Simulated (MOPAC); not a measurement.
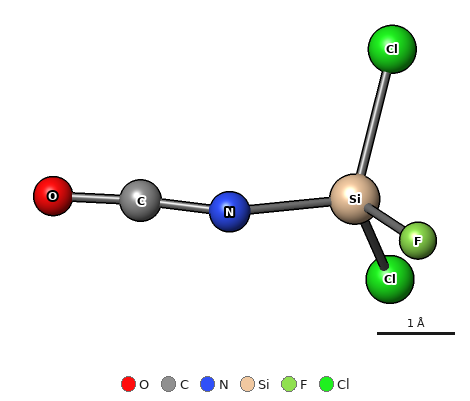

*The structure as given in the input (ball-and-stick view, seen at a tilt).*

Bond lengths as drawn: Cl–Si 1.99 to 2.04 Å, C–N 1.20 Å, C–O 1.16 Å, F–Si 1.58 Å and N–Si 1.69 Å.

**Run report: CCl2FNOSi, geometry relaxation (part 1 of 2)**

CCl2FNOSi, SMILES O=C=N[Si](F)(Cl)Cl, computed with PM6-D3H4, closed shell, dispersion D3H4 (MOPAC 23.2.5).

The atoms were displaced at random from an optimised geometry.

## The input (input.mop)
```
PM6-D3H4 BONDS DISP EF PRECISE GNORM=0.05 CYCLES=300 THREADS=1 AUX(PRECISION=6)
CCl2FNOSi optimise

O -0.361354 1 -2.991306 1 0.075554 1
C -0.298010 1 -1.848762 1 -0.115526 1
N -0.328928 1 -0.674049 1 -0.367221 1
Si 0.091591 1 0.930986 1 -0.049504 1
F -0.505346 1 1.816306 1 -1.212281 1
Cl -0.663201 1 1.531905 1 1.691032 1
Cl 2.114973 1 1.169272 1 -0.086625 1
```

Launch command:
```bash
mopac input.mop
```

## What the program printed
```
MOPAC v23.2.5
PM6-D3H4 CALCULATION RESULTS

 *  PM6-D3H4   - CORRECT DISPERSION AND HYDROGEN BOND TERMS USING THE D3H4 METHOD
 *  PRECISE    - TIGHTER CRITERIA TO BE USED
 *  EF         - USE EF ROUTINE FOR MINIMUM SEARCH
 *  THREADS=1  - MULTI-THREADING NOT USED
 *  CYCLES=    - DO A MAXIMUM OF 300 STEPS
 *  GNORM      - EXIT WHEN GRADIENT NORM DROPS BELOW 0.050
 *  AUX        - OUTPUT AUXILIARY INFORMATION
 *  DISP       - PRINT DISPERSION AND HYDROGEN BOND ENERGIES
 *  BONDS      - FINAL BOND-ORDER MATRIX TO BE PRINTED
PM6-D3H4 BONDS DISP EF PRECISE GNORM=0.05 CYCLES=300 THREADS=1 AUX(PRECISION=6)
 CCl2FNOSi optimise

   ATOM   CHEMICAL          X               Y               Z
  NUMBER   SYMBOL      (ANGSTROMS)     (ANGSTROMS)     (ANGSTROMS)

     1       O         -0.36135400  *  -2.99130600  *   0.07555400  *
     2       C         -0.29801000  *  -1.84876200  *  -0.11552600  *
     3       N         -0.32892800  *  -0.67404900  *  -0.36722100  *
     4      Si          0.09159100  *   0.93098600  *  -0.04950400  *
     5       F         -0.50534600  *   1.81630600  *  -1.21228100  *
     6      Cl         -0.66320100  *   1.53190500  *   1.69103200  *
     7      Cl          2.11497300  *   1.16927200  *  -0.08662500  *

          CARTESIAN COORDINATES

    NO.       ATOM           X           Y           Z

     1         O         -0.3614     -2.9913      0.0756
     2         C         -0.2980     -1.8488     -0.1155
     3         N         -0.3289     -0.6740     -0.3672
     4        Si          0.0916      0.9310     -0.0495
     5         F         -0.5053      1.8163     -1.2123
     6        Cl         -0.6632      1.5319      1.6910
     7        Cl          2.1150      1.1693     -0.0866

           Empirical Formula: C N O Si F Cl2  =     7 atoms

      MOLECULAR POINT GROUP   :   Cs

      RHF CALCULATION, NO. OF DOUBLY OCCUPIED LEVELS = 20

          Geometry optimization using EF

          DIAGONAL MATRIX USED AS START HESSIAN
```

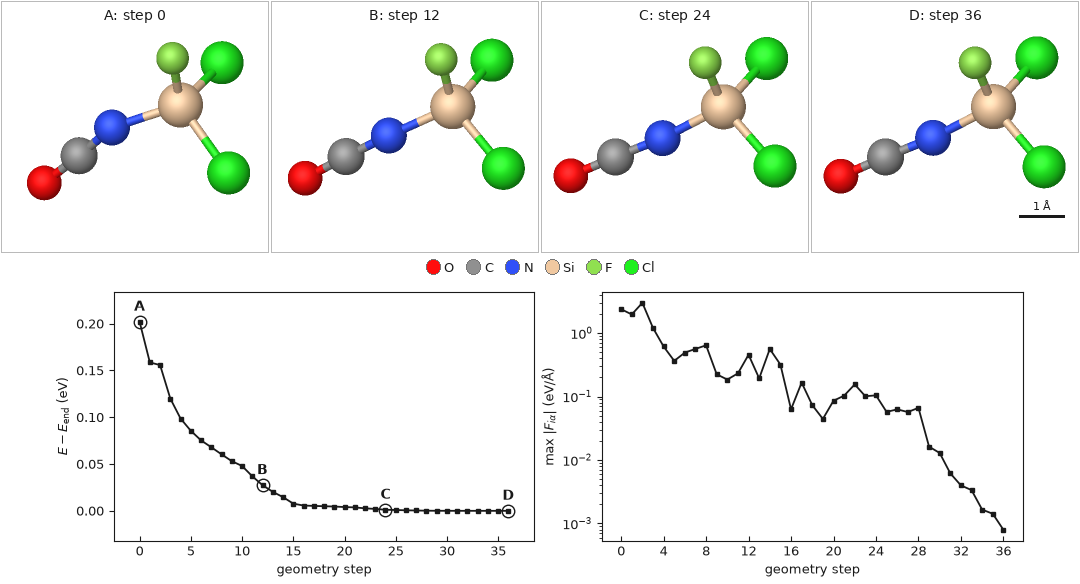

*Frames of the relaxation (ball-and-stick view, seen at a tilt) above the curves, on which the letters mark them (steps are counted from 0).*

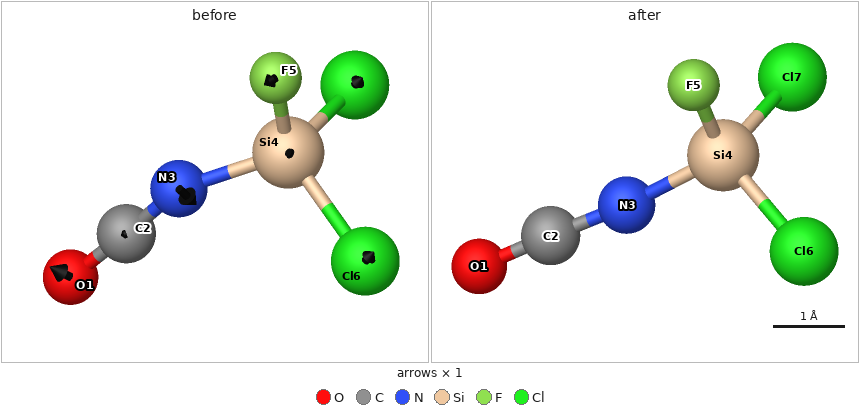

*Before (left) and after (right) the relaxation, at one scale (ball-and-stick view, seen at a tilt). The black arrows give the displacements, at true length.*

The energy falls by 0.202 eV in 36 geometry steps. The largest force component goes from 2.4 to 0.0008 eV/Å. N3 moves most after the best rigid fit: 0.45 Å. Largest moves by element: N 0.45 Å, O 0.38 Å, Cl 0.23 Å, F 0.22 Å, Si 0.11 Å, C 0.08 Å. Among the contacts that change: Si4–Cl7 2.038 → 1.973 Å, C2–N3 1.202 → 1.223 Å, Si4–Cl6 1.990 → 1.973 Å, O1–C2 1.160 → 1.172 Å. Among the angles that change: C2–N3–Si4 152.0° → 173.0°, F5–Si4–Cl6 109.4° → 105.4°, O1–C2–N3 174.7° → 178.1°. (Atoms are counted from 1 in the order of the input.)

```
 CYCLE:     1 TIME:   0.023 TIME LEFT:  2.00D  GRAD.:    80.789 HEAT: -221.2186
 CYCLE:     2 TIME:   0.031 TIME LEFT:  2.00D  GRAD.:    70.632 HEAT: -222.2210
 CYCLE:     3 TIME:   0.008 TIME LEFT:  2.00D  GRAD.:    93.537 HEAT: -222.2860
 CYCLE:     4 TIME:   0.008 TIME LEFT:  2.00D  GRAD.:    47.040 HEAT: -223.1125
 CYCLE:     5 TIME:   0.016 TIME LEFT:  2.00D  GRAD.:    27.153 HEAT: -223.6043
 CYCLE:     6 TIME:   0.008 TIME LEFT:  2.00D  GRAD.:    16.001 HEAT: -223.9052
 CYCLE:     7 TIME:   0.008 TIME LEFT:  2.00D  GRAD.:    17.123 HEAT: -224.1421
 CYCLE:     8 TIME:   0.023 TIME LEFT:  2.00D  GRAD.:    21.842 HEAT: -224.3112
 CYCLE:     9 TIME:   0.016 TIME LEFT:  2.00D  GRAD.:    20.979 HEAT: -224.4859
 CYCLE:    10 TIME:   0.016 TIME LEFT:  2.00D  GRAD.:     9.617 HEAT: -224.6539
 CYCLE:    11 TIME:   0.016 TIME LEFT:  2.00D  GRAD.:     6.938 HEAT: -224.7719
 CYCLE:    12 TIME:   0.023 TIME LEFT:  2.00D  GRAD.:    11.941 HEAT: -225.0265
 CYCLE:    13 TIME:   0.016 TIME LEFT:  2.00D  GRAD.:    15.677 HEAT: -225.2457
 CYCLE:    14 TIME:   0.016 TIME LEFT:  2.00D  GRAD.:     9.099 HEAT: -225.4100
 CYCLE:    15 TIME:   0.023 TIME LEFT:  2.00D  GRAD.:    18.486 HEAT: -225.5403
 CYCLE:    16 TIME:   0.016 TIME LEFT:  2.00D  GRAD.:    11.953 HEAT: -225.7003
 CYCLE:    17 TIME:   0.016 TIME LEFT:  2.00D  GRAD.:     3.117 HEAT: -225.7476
 CYCLE:    18 TIME:   0.016 TIME LEFT:  2.00D  GRAD.:     4.987 HEAT: -225.7564
 CYCLE:    19 TIME:   0.016 TIME LEFT:  2.00D  GRAD.:     2.972 HEAT: -225.7646
 CYCLE:    20 TIME:   0.016 TIME LEFT:  2.00D  GRAD.:     2.133 HEAT: -225.7720
 CYCLE:    21 TIME:   0.008 TIME LEFT:  2.00D  GRAD.:     2.993 HEAT: -225.7847
 CYCLE:    22 TIME:   0.008 TIME LEFT:  2.00D  GRAD.:     3.831 HEAT: -225.7931
 CYCLE:    23 TIME:   0.016 TIME LEFT:  2.00D  GRAD.:     5.558 HEAT: -225.8166
 CYCLE:    24 TIME:   0.008 TIME LEFT:  2.00D  GRAD.:     3.939 HEAT: -225.8310
 CYCLE:    25 TIME:   0.008 TIME LEFT:  2.00D  GRAD.:     3.700 HEAT: -225.8524
 CYCLE:    26 TIME:   0.008 TIME LEFT:  2.00D  GRAD.:     2.107 HEAT: -225.8572
 CYCLE:    27 TIME:   0.016 TIME LEFT:  2.00D  GRAD.:     1.974 HEAT: -225.8650
 CYCLE:    28 TIME:   0.008 TIME LEFT:  2.00D  GRAD.:     1.729 HEAT: -225.8697
 CYCLE:    29 TIME:   0.008 TIME LEFT:  2.00D  GRAD.:     2.206 HEAT: -225.8746
 CYCLE:    30 TIME:   0.008 TIME LEFT:  2.00D  GRAD.:     0.721 HEAT: -225.8766
 CYCLE:    31 TIME:   0.016 TIME LEFT:  2.00D  GRAD.:     0.509 HEAT: -225.8773
 CYCLE:    32 TIME:   0.016 TIME LEFT:  2.00D  GRAD.:     0.304 HEAT: -225.8778
 CYCLE:    33 TIME:   0.016 TIME LEFT:  2.00D  GRAD.:     0.189 HEAT: -225.8779
 CYCLE:    34 TIME:   0.016 TIME LEFT:  2.00D  GRAD.:     0.131 HEAT: -225.8779
 CYCLE:    35 TIME:   0.016 TIME LEFT:  2.00D  GRAD.:     0.074 HEAT: -225.8779
 CYCLE:    36 TIME:   0.016 TIME LEFT:  2.00D  GRAD.:     0.055 HEAT: -225.8780
 CYCLE:    37 TIME:   0.016 TIME LEFT:  2.00D  GRAD.:     0.037 HEAT: -225.8780

     GRADIENT =  0.03725 IS LESS THAN CUTOFF =  0.05000

 -------------------------------------------------------------------------------
 PM6-D3H4 BONDS DISP EF PRECISE GNORM=0.05 CYCLES=300 THREADS=1 AUX(PRECISION=6)
 CCl2FNOSi optimise

     GEOMETRY OPTIMISED USING EIGENVECTOR FOLLOWING (EF).
     SCF FIELD WAS ACHIEVED

                              PM6-D3H4 CALCULATION

          FINAL HEAT OF FORMATION =       -225.87796 KCAL/MOL =    -945.07337 KJ/MOL

          TOTAL ENERGY            =     -38104.87599 KCAL/MOL = ELECTRONIC ENERGY + CORE-CORE REPULSION
          ENERGY OF ATOMS         =      37879.52886 KCAL/MOL
                              SUM =       -225.34713 KCAL/MOL
          DISPERSION ENERGY       =         -0.53083 KCAL/MOL
                              SUM =       -225.87796 KCAL/MOL = FINAL HEAT OF FORMATION

          TOTAL ENERGY            =      -1652.38381 EV
          ELECTRONIC ENERGY       =      -4729.44856 EV
          CORE-CORE REPULSION     =       3077.06474 EV
          COSMO AREA              =        149.34 SQUARE ANGSTROMS
          COSMO VOLUME            =        139.60 CUBIC ANGSTROMS

          GRADIENT NORM           =          0.03725          =       0.01408 PER ATOM
          IONIZATION POTENTIAL    =         11.237599 EV
          HOMO LUMO ENERGIES (EV) =        -11.238 -0.680
          NO. OF FILLED LEVELS    =         20
          MOLECULAR WEIGHT        =        160.0070         POINT GROUP:  Cs

          MOLECULAR DIMENSIONS (Angstroms)

            Atom       Atom       Distance
           Cl     7    O     1     5.16486
           Cl     6    O     1     3.12064
            F     5   Cl     6     2.20003

          SCF CALCULATIONS        =         40

          WALL-CLOCK TIME         =      0.547 SECONDS
          COMPUTATION TIME        =      0.507 SECONDS

   ATOM   CHEMICAL          X               Y               Z
  NUMBER   SYMBOL      (ANGSTROMS)     (ANGSTROMS)     (ANGSTROMS)

     1       O         -0.56890526  *  -3.08693949  *  -0.25154163  *
     2       C         -0.34115386  *  -1.94220420  *  -0.14072295  *
     3       N         -0.08292707  *  -0.75606630  *   0.00943365  *
     4      Si          0.16736477  *   0.90525083  *   0.04288162  *
     5       F         -0.52067196  *   1.58329590  *  -1.19343593  *
     6      Cl         -0.67936181  *   1.72273258  *   1.62687841  *
     7      Cl          2.08482631  *   1.34210658  *  -0.12084025  *

                             CARTESIAN COORDINATES

   1    O       -0.568905255    -3.086939489    -0.251541626
   2    C       -0.341153855    -1.942204201    -0.140722953
   3    N       -0.082927067    -0.756066299     0.009433649
   4   Si        0.167364769     0.905250835     0.042881617
   5    F       -0.520671956     1.583295896    -1.193435931
   6   Cl       -0.679361815     1.722732585     1.626878405
   7   Cl        2.084826306     1.342106584    -0.120840247

           Empirical Formula: C N O Si F Cl2  =     7 atoms

      MOLECULAR POINT GROUP   :   Cs

                  EIGENVALUES
 -41.20835 -34.25572 -33.15613 -26.46537 -26.10395 -21.71389 -18.22370 -17.22339
 -17.22245 -16.42335 -16.23552 -15.96065 -14.91063 -13.73415 -12.78923 -12.66386
 -12.36474 -11.72892 -11.61168 -11.23760  -0.68036  -0.56220  -0.41628   0.29805
   0.68828   0.84098   1.23068   1.54352   1.91767   2.11504   3.13545   3.62840
   5.22446  86.69376  86.77908  86.81021  87.43286  87.44324  87.60806  87.65337
  87.81657  88.03392  88.05607

              NET ATOMIC CHARGES AND DIPOLE CONTRIBUTIONS

  ATOM NO.   TYPE          CHARGE      No. of ELECS.   s-Pop       p-Pop       d-Pop
    1          O          -0.307499        6.3075     1.84703     4.46047
    2          C           0.603026        3.3970     1.04285     2.35412
    3          N          -0.501390        5.5014     1.53027     3.97112
    4         Si           0.598809        3.4012     0.88866     1.22040     1.29213
    5          F          -0.265086        7.2651     1.92952     5.33556
    6         Cl          -0.063925        7.0639     1.99089     5.07041     0.00263
    7         Cl          -0.063935        7.0639     1.99089     5.07042     0.00263
 DIPOLE           X         Y         Z       TOTAL
 POINT-CHG.     0.765     0.401     1.122     1.416
 HYBRID        -0.410    -0.646    -0.509     0.919
 SUM            0.354    -0.244     0.613     0.749

          ATOMIC ORBITAL ELECTRON POPULATIONS
```

Hardware: one thread of AMD EPYC 7R43 (Zen 3). The host was shared with other jobs.
